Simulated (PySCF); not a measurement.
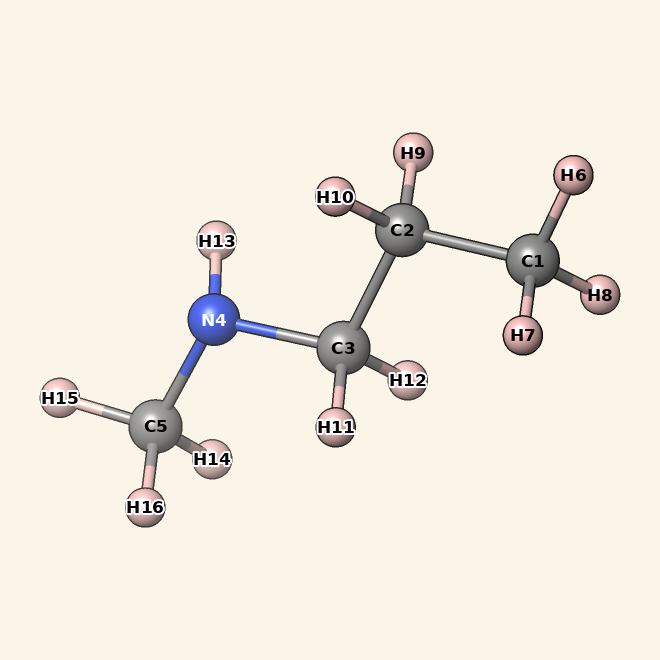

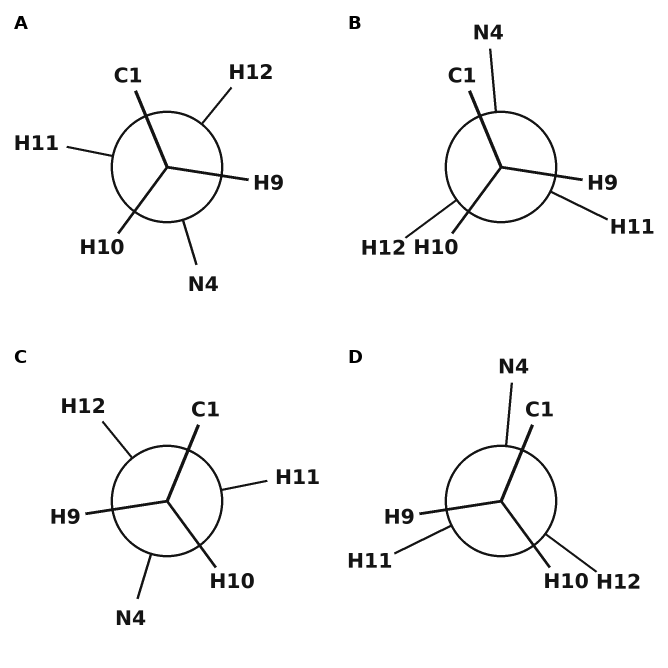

Distant atoms are faded towards the background colour. Bonds that would overlap in a projection are set slightly apart. Computed geometry: GFN2-xTB optimisation. No frequency run is at hand to confirm it as a minimum.

**Which Newman projection shows the view along C2–C3, with C2 in front?**

C. The torsion angle C1–C2–C3–N4 is 174°, antiperiplanar (anti).

Run time: the PBE0/pcSseg-1 NMR shielding run behind this (16 atoms in its input) took 14 s of wall time on one thread of Intel Xeon at 2.3 GHz, with a peak memory of 0.76 GiB. The host was shared with other jobs, which can slow a run.
